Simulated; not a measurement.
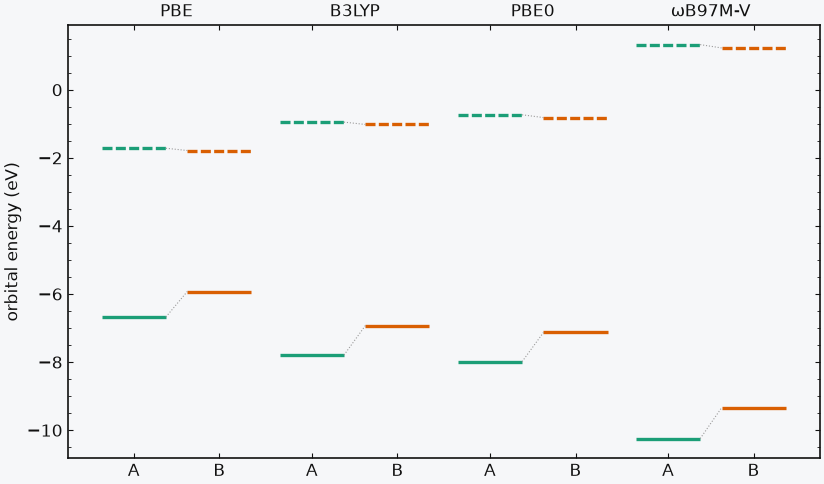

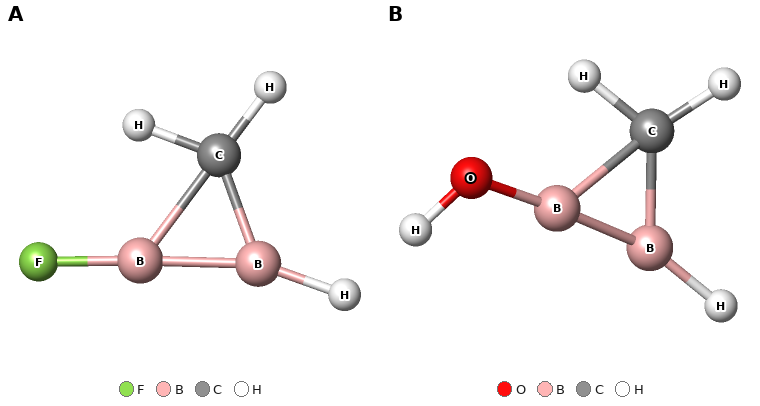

One change: A, CH₃B₂F (SMILES FB1BC1), becomes B, CH₄B₂O (SMILES OB1BC1). F on B is replaced by OH. HOMO (solid) and LUMO (dashed) computed in def2-TZVPP at PBE0-D4/def2-TZVP geometries, both minima by their frequencies, gas phase. Empty levels above zero depend strongly on the basis.

Question: What does the change do to HOMO and LUMO?

Answer: PBE: the HOMO rises by 0.75 eV, the LUMO falls by 0.07 eV, and the separation goes from 4.96 to 4.14 eV. B3LYP: the HOMO rises by 0.87 eV, the LUMO falls by 0.07 eV, and the separation goes from 6.84 to 5.91 eV. PBE0: the HOMO rises by 0.86 eV, the LUMO falls by 0.08 eV, and the separation goes from 7.25 to 6.31 eV. ωB97M-V: the HOMO rises by 0.90 eV, the LUMO falls by 0.10 eV, and the separation goes from 11.57 to 10.57 eV.

Question: Do the functionals agree on the effect?

Answer: They agree on the direction for both levels; the HOMO shift lies between 0.75 and 0.90 eV and the LUMO shift between −0.10 and −0.07 eV, while the separations themselves differ by up to 6.6 eV between functionals.
